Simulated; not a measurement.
**Run report: SiH₂, single-point calculation**

SiH₂, computed with B3LYP/def2-TZVP, RKS.

The geometry was optimised with PBE0/def2-SVP.

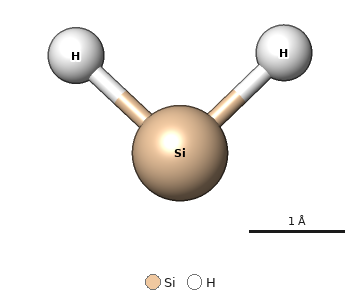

*The input geometry (ball-and-stick view, seen at a tilt).*

Bond lengths as drawn: H–Si 1.53 Å.

The input:
```yaml
crystal:
  periodic: [false, false, false]
  atoms:
    - symbol: Si
      position_ang: [0.874930, -0.752754, 0.829344]
    - symbol: H
      position_ang: [1.471482, -1.645480, -0.265832]
    - symbol: H
      position_ang: [0.431488, -1.980566, 1.634388]
basis:
  gaussian:
    orbitals: def2-TZVP
hamiltonian:
  xc: {name: B3LYP}
```

Machine: 1 thread of Intel Xeon @ 2.50GHz (Skylake/Cascade Lake), 32 GiB of memory available, shared host.

Launched with:
```bash
dft run run.yaml --threads 1 --pin off --max-ram 3480MiB --events-out events.jsonl --progress --plain --runs-dir runs
```

What the program printed:
```
Functional definition: B3LYP
  name "B3LYP"
  parameter a0 = 0.2
  parameter ax = 0.72
  parameter ac = 0.81
  exchange = (1 - a0 - ax)*slater_x + ax*b88_x + a0*exact_x
  correlation = (1 - ac)*vwn_rpa_c + ac*lyp_c
349 factors; their error is unknown
mean field evaluation 1: about -7908.2500 eV, gradient 1.1e1 eV
mean field evaluation 2: about -7908.6097 eV, gradient 5.0e0 eV
mean field evaluation 4: about -7908.7210 eV, gradient 1.9e-1 eV
mean field evaluation 8: about -7908.7461 eV, gradient 3.3e-3 eV
mean field -7908.74611222 eV, -290.6410588833 hartree, gradient 3.4e-5 eV, S^2 0.000000; 0 other end points of the search recorded, 0 dependent functions left out
reference -7908.74629960 eV, -290.6410657697 hartree; 8, 8 occupied and 41, 41 virtual orbitals, 349 factors
Total energy: -7908.74629960 eV, -290.6410657697 hartree
```

Summary:

```tsv
quantity	value
outcome	converged
total energy	−290.641066 hartree
basis functions	49
SCF solution under orbital rotations	stable
peak memory	0.09 GiB
```

Cost: the run behind this (3 atoms in its input) took 0.4 s of wall time on one thread of Intel Xeon Platinum 8259CL (Skylake/Cascade Lake). The machine was shared, so the time is rough. The program was a development build.
